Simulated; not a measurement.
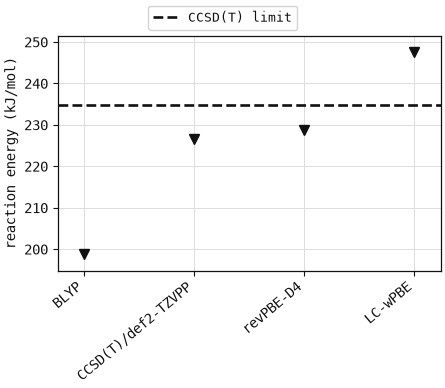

Electronic reaction energy of CH₅ISi ([SiH3]CI) → CH₃I (CI) + SiH₂ ([SiH2]) [singlet] (SMILES in brackets) at several levels (functionals in def2-TZVPP unless a basis is named), isolated molecules at PBE0-D4 triple-zeta geometries, minima by their frequencies, no zero-point or thermal terms. The line is frozen-core CCSD(T) at the basis limit (MP2 extrapolated from triple and quadruple zeta, plus CCSD(T) less MP2 in a smaller set). No dispersion term is added to BLYP and LC-wPBE. The distance of CCSD(T)/def2-TZVPP to the limit includes basis error. Core potentials past Kr. The limit lies 8.0 kJ/mol from CCSD(T)/def2-TZVPP, so the line itself is uncertain by a part of that.

Question: Which level comes closest to the line (CCSD(T) limit), and which misses most?

Answer: Closest revPBE-D4 (228.8 kJ/mol), against 234.7 kJ/mol; farthest BLYP (198.8 kJ/mol).

Question: What range do the values span, the line included?

Answer: From 198.8 kJ/mol (BLYP) to 247.6 kJ/mol (LC-wPBE).

Known limits of this run: outer-core shells are correlated without core-valence functions, which makes the correlated values less sure; spin-orbit coupling is left out, and with I it can shift these values.
